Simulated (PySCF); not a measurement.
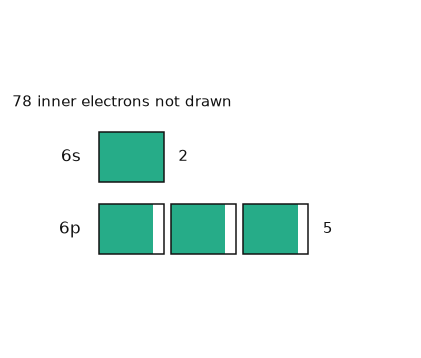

Fig. 1: The outer shells of the nominal configuration: a box for each of the 2l + 1 orbitals, shaded by the share of the shell that is filled, with the electron count at the right.

## Rn⁺: atomic calculation

Rn⁺, configuration 1s2 2s2 2p6 3s2 3p6 3d10 4s2 4p6 4d10 4f14 5s2 5p6 5d10 6s2 6p5, multiplicity 2. Computed at this level: unrestricted r2SCAN, jorge-DZP-DKH, spin-free X2C-1e, Gaussian nucleus (PySCF).

## Input file
```python
from pyscf import gto, scf, dft, mp, cc
import basis_set_exchange as bse
mol = gto.M(atom="Rn 0 0 0", charge=1, spin=1, symmetry="D2h",
            basis=gto.basis.parse(bse.get_basis("jorge-DZP-DKH", elements=["Rn"], fmt="nwchem", header=False)),
            nucmod="G")
mf = dft.UKS(mol, xc="R2SCAN").sfx2c1e()
mf.irrep_nelec = {'Ag': (12, 12), 'B1g': (3, 3), 'B2g': (3, 3), 'B3g': (3, 3), 'Au': (1, 1), 'B1u': (7, 7), 'B2u': (7, 7), 'B3u': (7, 6)}
mf.kernel()
```

The script is an equivalent of what the driver set up; the driver started from orbitals of its own, so the log can be shorter than this script's would be, and it computed the properties (radii, ⟨L²⟩, response) afterwards. It also set what the script leaves out: hgrid = 0.8. It held the occupations shell by shell, which the script's counts by irreducible representation don't always enforce.

Hardware: 1 thread of Arm Neoverse V2, 23 GiB of memory available, shared host.

The run was one of a batch that the task file lists, launched with:
```bash
OMP_NUM_THREADS=1 python <driver script> TASK.json OUT
```

## Log (extracts)
```
damping factor = 0
level_shift factor = 0
DIIS = <class 'pyscf.scf.diis.CDIIS'>
diis_start_cycle = 1
diis_space = 10
diis_damp = 0
SCF conv_tol = 1e-09
SCF conv_tol_grad = None
number electrons alpha = 43  beta = 42
XC functionals = R2SCAN
    J. W. Furness, A. D. Kaplan, J. Ning, J. P. Perdew, and J. Sun.,  J. Phys. Chem. Lett. 11, 8208-8215 (2020)
    J. W. Furness, A. D. Kaplan, J. Ning, J. P. Perdew, and J. Sun.,  J. Phys. Chem. Lett. 11, 9248-9248 (2020)
    J. W. Furness, A. D. Kaplan, J. Ning, J. P. Perdew, and J. Sun.,  J. Phys. Chem. Lett. 11, 8208-8215 (2020)
    J. W. Furness, A. D. Kaplan, J. Ning, J. P. Perdew, and J. Sun.,  J. Phys. Chem. Lett. 11, 9248-9248 (2020)
cycle= 1 E= -23542.123442484  delta_E= -1.04  |g|= 0.746  |ddm|= 2.99
cycle= 2 E= -23542.1565000306  delta_E= -0.0331  |g|= 0.298  |ddm|= 0.448
cycle= 3 E= -23542.1611905266  delta_E= -0.00469  |g|= 0.00455  |ddm|= 0.0818
cycle= 4 E= -23542.1611927734  delta_E= -2.25e-06  |g|= 0.000346  |ddm|= 0.00384
cycle= 5 E= -23542.1611927829  delta_E= -9.54e-09  |g|= 3.34e-06  |ddm|= 0.00017
cycle= 6 E= -23542.1611927829  delta_E= 1.09e-11  |g|= 3.6e-08  |ddm|= 2.7e-06
converged SCF energy = -23542.1611927829  <S^2> = 0.75001364  2S+1 = 2.0000136
```

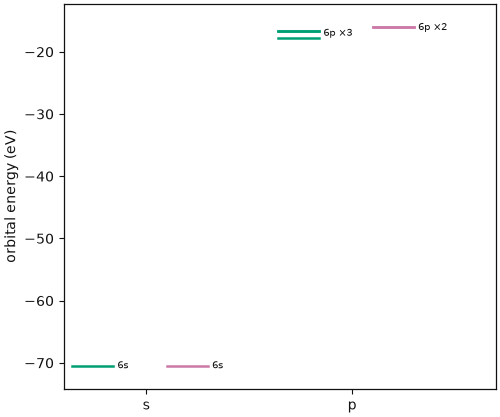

Fig. 2: Orbital energies of the mean field, from the top down to −70.4 eV, by angular momentum, α spin at the left of each column and β at the right; ×n counts the orbitals under one label. Empty levels that the record names by l alone aren't drawn. The highest filled orbital is 6p β at −16.1 eV, the lowest empty one d α at −17.4 eV.

## What the run reported

| quantity | value |
| --- | --- |
| outcome | converged |
| total energy | −23542.1612 hartree |
| ⟨S²⟩ | 0.750 |
| ⟨L²⟩ | 2.00 |
| SCF iterations | 6 |
| wall time | 0.81 s |

## What is odd here

One thing in this input was made odd on purpose: grid misses charge; radial grid too coarse. The program ran to the end. Its numbers are those of this setting; this run alone doesn't show how far the oddity moves them. The driver held the occupations shell by shell, and empty d levels lie below the filled 6p.
